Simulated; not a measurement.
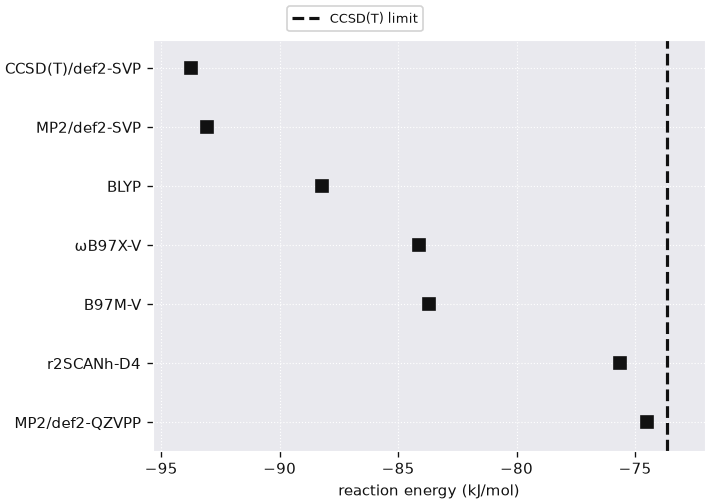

Electronic reaction energy of C₂H₅FGaI (FC(I)[CH2][GaH2]) + C₂H₃F₃O (OCC(F)(F)F) → C₂H₄F₃GaO (FC(F)(F)C[O][GaH2]) + C₂H₄FI (CC(F)I) (SMILES in brackets) at several levels (functionals in def2-TZVPP unless a basis is named), isolated molecules at PBE0-D4 triple-zeta geometries, minima by their frequencies, no zero-point or thermal terms. The line is frozen-core CCSD(T) at the basis limit (MP2 extrapolated from triple and quadruple zeta, plus CCSD(T) less MP2 in a smaller set). No dispersion term is added to BLYP. The distance of CCSD(T)/def2-SVP, MP2/def2-SVP and MP2/def2-QZVPP to the limit includes basis error. Core potentials past Kr. The limit lies 5.4 kJ/mol from CCSD(T)/def2-TZVPP, so the line itself is uncertain by a part of that.

### What range do the values span, the line included?

From −93.8 kJ/mol (CCSD(T)/def2-SVP) to −73.6 kJ/mol (CCSD(T) limit).

### Give the values.

```
           level  kJ/mol  less CCSD(T) limit
CCSD(T)/def2-SVP   −93.8               −20.1
    MP2/def2-SVP   −93.1               −19.4
            BLYP   −88.2               −14.6
         ωB97X-V   −84.1               −10.5
          B97M-V   −83.7               −10.1
      r2SCANh-D4   −75.6                −2.0
  MP2/def2-QZVPP   −74.5                −0.9
   CCSD(T) limit   −73.6                 0.0
```

Note: no scalar relativity up to krypton; outer-core shells are correlated without core-valence functions, which makes the correlated values less sure; spin-orbit coupling is left out, and with I it can shift these values; one conformer of each flexible molecule.
